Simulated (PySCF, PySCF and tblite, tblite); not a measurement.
# C₅H₁₀FN: a scan of pseudorotation, part 4 of 4

PySCF and tblite. Atoms count from 0.

## 18. Couplings, coordinate held at 287.8: B3LYP/pcJ-1+6-31G*

What the job is given:

```
{"job": {"kind": "j", "xc": "B3LYP", "basis": {"default": "6-31G*", "H": "pcJ-1", "F": "pcJ-1"}, "nuclei": ["H", "F"], "every": 4, "pop": false}, "charge": 0, "multiplicity": 1}
C      1.797801    -0.074776    -0.470775
N      0.866936     0.119014     0.627072
C     -0.019701    -1.016471     0.830331
C     -1.178392    -0.843045    -0.167185
C     -1.307301     0.677844    -0.287264
F     -1.333302     1.057211    -1.617493
C     -0.041266     1.233813     0.405459
H      2.446400     0.798021    -0.531606
H      2.416506    -0.944782    -0.255818
H      1.310207    -0.216745    -1.443888
H     -0.399208    -0.962887     1.855150
H      0.514977    -1.956470     0.703081
H     -2.096031    -1.316459     0.172857
H     -0.913539    -1.254039    -1.141366
H     -2.229944     1.075456     0.145599
H      0.422634     2.014303    -0.195693
H     -0.314358     1.651298     1.378763
```

Standard output:

```text
coarse grid: 13784 points
cycle   1  E = -351.1101386678  dE =  7.731e-01  |g| = 5.765e-01  |ddm| = 3.397e+00
cycle   2  E = -351.0703964765  dE =  3.974e-02  |g| = 7.918e-01  |ddm| = 1.032e+00
cycle   3  E = -351.1751193760  dE = -1.047e-01  |g| = 7.851e-02  |ddm| = 5.708e-01
cycle   4  E = -351.1760870805  dE = -9.677e-04  |g| = 3.529e-02  |ddm| = 7.899e-02
cycle   5  E = -351.1763567406  dE = -2.697e-04  |g| = 6.453e-03  |ddm| = 3.210e-02
cycle   6  E = -351.1763655686  dE = -8.828e-06  |g| = 1.322e-03  |ddm| = 7.661e-03
final grid: 132360 points
cycle   7  E = -351.1404097905  dE = -7.870e-05  |g| = 8.681e-03  |ddm| = 2.704e-02
cycle   8  E = -351.1403955322  dE =  1.426e-05  |g| = 1.220e-02  |ddm| = 1.701e-02
cycle   9  E = -351.1404270540  dE = -3.152e-05  |g| = 1.155e-03  |ddm| = 9.871e-03
cycle  10  E = -351.1404272585  dE = -2.045e-07  |g| = 3.277e-04  |ddm| = 9.048e-04
cycle  11  E = -351.1404272773  dE = -1.888e-08  |g| = 4.750e-05  |ddm| = 2.608e-04
cycle  12  E = -351.1404272778  dE = -4.410e-10  |g| = 1.375e-05  |ddm| = 5.383e-05
converged SCF energy = -351.1404272778

Indirect spin-spin couplings (Hz)
  i      j    bonds     total        FC       PSO       DSO        SD
  5 F    9 H    5      1.751     1.873    -1.201     1.162    -0.083
  5 F   10 H    4     -0.561     0.072     0.838    -1.478     0.007
  5 F   11 H    4     -0.369    -0.071     1.064    -1.227    -0.135
  5 F   12 H    3      8.212     8.248     1.392    -1.169    -0.260
  5 F   13 H    3     37.036    36.934     0.139     0.785    -0.822
  5 F   14 H    2     64.423    60.279     8.709    -0.798    -3.766
  5 F   15 H    3     26.183    25.586     0.476     0.689    -0.569
  5 F   16 H    3     31.400    32.527     0.689    -1.551    -0.264
  7 H    8 H    2    -15.002   -14.478     1.866    -2.390         -
  7 H    9 H    2    -10.889   -10.445     1.725    -2.169         -
  7 H   10 H    4      0.157     0.718     1.328    -1.889         -
  7 H   12 H    5     -0.655    -0.143     1.187    -1.699         -
  7 H   13 H    5     -0.334    -0.016     0.652    -0.970         -
  7 H   14 H    5     -0.437    -0.002     1.032    -1.467         -
  7 H   15 H    4      0.306    -0.240    -1.287     1.833         -
  8 H    9 H    2    -10.432    -9.966     1.742    -2.209         -
  8 H   10 H    4      0.198     0.610     0.866    -1.278         -
  8 H   11 H    4      0.348    -0.224    -1.284     1.856         -
  8 H   12 H    5     -0.346     0.043     0.896    -1.285         -
  8 H   14 H    5     -0.290     0.214     1.171    -1.675         -
  8 H   15 H    4      0.274     0.818     1.117    -1.661         -
  8 H   16 H    4      0.345     0.906     1.323    -1.884         -
  9 H   10 H    4     -1.154    -0.519     1.304    -1.940         -
  9 H   12 H    5     -0.510    -0.168     0.749    -1.091         -
  9 H   13 H    5      0.644    -0.051    -1.845     2.540         -
  9 H   14 H    5     -0.409     0.034     0.966    -1.409         -
  9 H   16 H    4     -1.236    -0.615     1.289    -1.910         -
 10 H   11 H    2    -13.024   -12.656     1.629    -1.997         -
 10 H   12 H    3      7.396     7.261    -0.127     0.262         -
 10 H   13 H    3     12.691    13.542     1.634    -2.485         -
 10 H   14 H    4     -0.338    -0.285     0.044    -0.096         -
 10 H   15 H    4     -0.949    -0.297     1.323    -1.975         -
 11 H   12 H    3      0.227     0.565     0.733    -1.071         -
 11 H   13 H    3      8.644     8.521    -0.222     0.345         -
 11 H   14 H    4     -1.196    -0.593     1.288    -1.891         -
 11 H   15 H    4      2.083     2.723     1.433    -2.072         -
 11 H   16 H    4     -0.721    -0.086     1.309    -1.944         -
 12 H   13 H    2    -14.285   -13.983     1.681    -1.983         -
 12 H   14 H    3      8.893     8.740    -0.368     0.521         -
 12 H   15 H    4     -1.324    -0.687     1.429    -2.066         -
 12 H   16 H    4     -0.653    -0.324     0.678    -1.007         -
 13 H   14 H    3      4.164     4.920     1.428    -2.184         -
 13 H   15 H    4      0.566     0.945     0.783    -1.162         -
 13 H   16 H    4     -0.881    -0.239     1.418    -2.060         -
 14 H   15 H    3      0.460     0.929     0.949    -1.418         -
 14 H   16 H    3      7.230     6.950    -0.493     0.773         -
 15 H   16 H    2    -15.119   -14.784     1.503    -1.838         -
```

It took 16 s on 1 thread of AMD EPYC 9R45, shared host; peak memory 0.94 GiB.

This run: HOMO -5.81 eV, LUMO 1.13 eV; dipole 1.27 D.

## 19. The scan in numbers

What the job is given:

```
{"job": {"smiles": "CN1CCC(F)C1", "charge": 0, "mult": 1, "motion": "pseudorotation", "what": "5-membered ring", "atoms": [1, 2, 3, 4, 6], "ring": [1, 2, 3, 4, 6], "study": "scan", "drives": [{"terms": [["phase", [1, 2, 3, 4, 6], 1]], "values": [0, 18, 36, 54, 72, 90, 108, 126, 144, 162, 180, 198, 216, 234, 252, 270, 288, 306, 324, 342], "periodic": true}], "seed": 900, "jobs": [{"kind": "nmr", "xc": "PBE0", "basis": "pcSseg-1", "every": 2}, {"kind": "j", "xc": "B3LYP", "basis": {"default": "6-31G*", "H": "pcJ-1", "F": "pcJ-1"}, "nuclei": ["H", "F"], "every": 4}], "xc": "PBE0", "basis": "pcSseg-1", "kind": "scan"}, "charge": 0, "multiplicity": 1}
C      2.089500     0.122488     0.245304
N      0.671013     0.084076     0.499910
C      0.026131    -1.158186     0.112884
C     -1.455396    -0.815638     0.233175
C     -1.517899     0.638572    -0.243584
F     -1.966457     0.695837    -1.550486
C     -0.071366     1.141805    -0.167374
H      2.485831     1.076303     0.590455
H      2.570051    -0.678732     0.804600
H      2.334646     0.004139    -0.822875
H      0.333350    -1.962325     0.782666
H      0.271599    -1.445764    -0.924290
H     -1.772768    -0.873853     1.272689
H     -2.092639    -1.453069    -0.376010
H     -2.222174     1.247605     0.330345
H      0.287510     1.317641    -1.195040
H      0.022069     2.071129     0.397722
```

Standard output:

```text
coordinate    xTB      DFT (kcal/mol)
     0.00    1.876    4.230
    18.10    1.676        -
    36.10    1.374    2.242
    54.10    1.024        -
    72.10    0.640    0.793
    90.10    0.253        -
   108.00    0.000    0.000
   125.90    0.051        -
   143.80    0.460    0.357
   161.80    1.077        -
   179.90    1.622    2.448
   198.00    1.884        -
   216.10    1.745    3.427
   234.20    1.246        -
   252.20    0.560    2.762
   270.10    0.105        -
   287.80    0.294    3.360
   305.80    0.915        -
   323.80    1.530    5.035
   341.90    1.872        -
```

Shieldings (ppm) of atoms that vary much, hydrogens weighed ten times:

```
coordinate (°)  DFT energy (kcal/mol)     F5     N1     H9    H16    H15
           0.0                   4.23  390.4  231.9  29.36  28.11  29.33
          36.1                   2.24  392.4  228.4  29.72  28.41  29.34
          72.1                   0.79  382.9  216.8  29.92  28.47  29.59
         108.0                   0.00  368.0  211.7  29.89  28.21  29.56
         143.8                   0.36  365.8  221.7  29.66  28.14  29.19
         179.9                   2.45  370.2  230.7  29.34  28.33  28.84
         216.1                   3.43  366.7  225.4  28.99  28.78  28.71
         252.2                   2.76  354.6  214.4  28.90  29.02  28.64
         287.8                   3.36  358.5  212.8  28.96  28.60  28.77
         323.8                   5.04  379.4  222.2  29.01  28.04  29.16
```

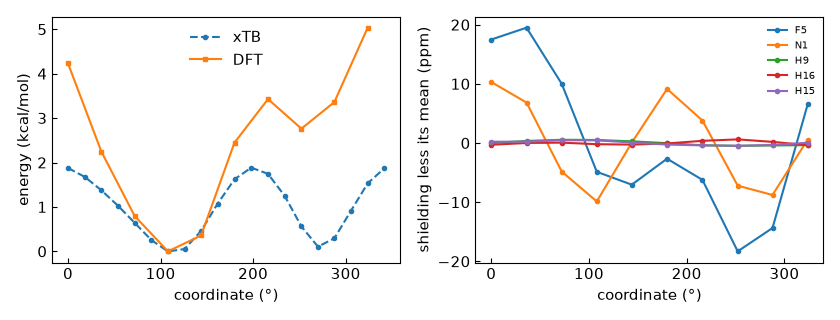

Energy and shieldings along the coordinate.

Couplings (Hz) that vary most:

```
coordinate (°)  F5–H16  F5–H12  F5–H15  F5–H13  H10–H13  H11–H12
           0.0     0.7    -1.4    22.3    20.4     13.3      0.2
          72.1    -0.1     7.4    19.7    33.5      2.3      7.2
         143.8    36.7    36.4    40.4    19.3      0.2     12.5
         216.1    42.3    37.1    18.6    25.4      2.7      7.2
         287.8    31.4     8.2    26.2    37.0     12.7      0.2
```

## 20. What came out

The summary covers parts 1 to 4.

```
                   quantity                        value
energy range along the scan  DFT 5.04, xTB 1.88 kcal/mol
             range of σ(F5)           354.6 to 392.4 ppm
```

In words: The coupling F5–H16 swings from -0.1 to 42.3 Hz along the coordinate. The DFT energy changes by 5.04 kcal/mol over the points computed, against kT of 0.59 kcal/mol at 298 K.
